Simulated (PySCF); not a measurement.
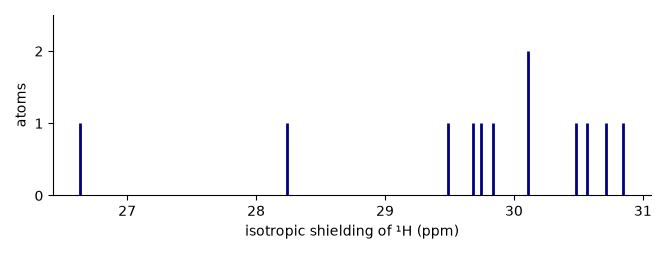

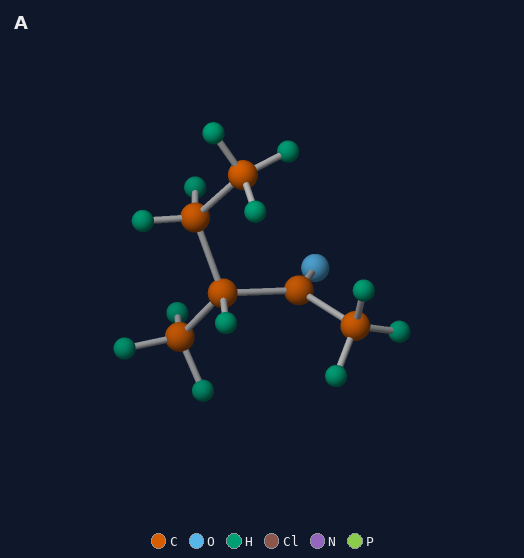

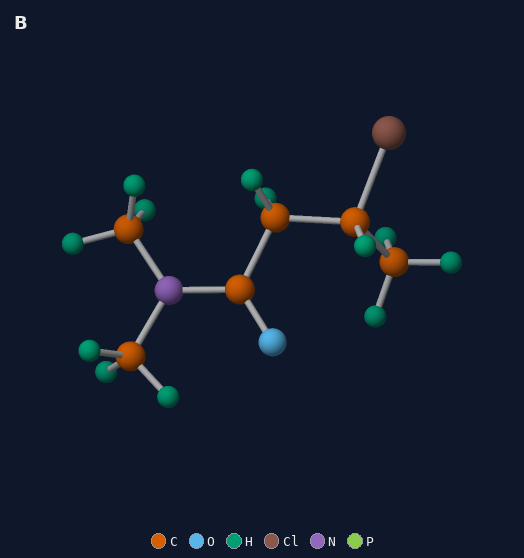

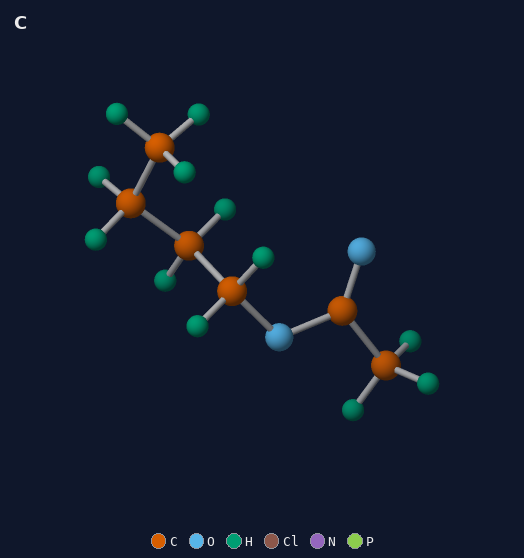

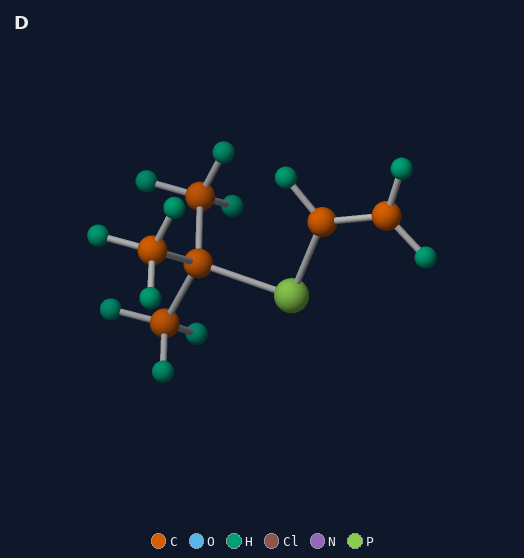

The sticks are computed shieldings of one of the molecules, for one fixed geometry (GFN2-xTB) with near-equal lines merged to their mean. Low shielding means a high chemical shift. Method: GIAO PBE0/pcSseg-1 NMR shielding, non-relativistic, gas phase (PySCF 2.14.0).

Match the spectrum to a structure.

C, `CCCCOC(C)=O`. Its 12 H atoms give lines at 26.64, 28.24, 29.49, 29.68, 29.75, 29.84, 30.11 (2 atoms), 30.48, 30.57, 30.72, 30.85 ppm.

The geometry is semi-empirical. Around P such bond lengths and angles can be off by a tenth of an ångström or more and by several degrees, and values that hang on the shape move with them.

Time and hardware: 4 timed runs behind this (PBE0/pcSseg-1 NMR shielding; inputs of 19 to 21 atoms) took 25 to 50 s of wall time each, on one thread of various Arm Neoverse processors. The hosts were shared with other jobs.
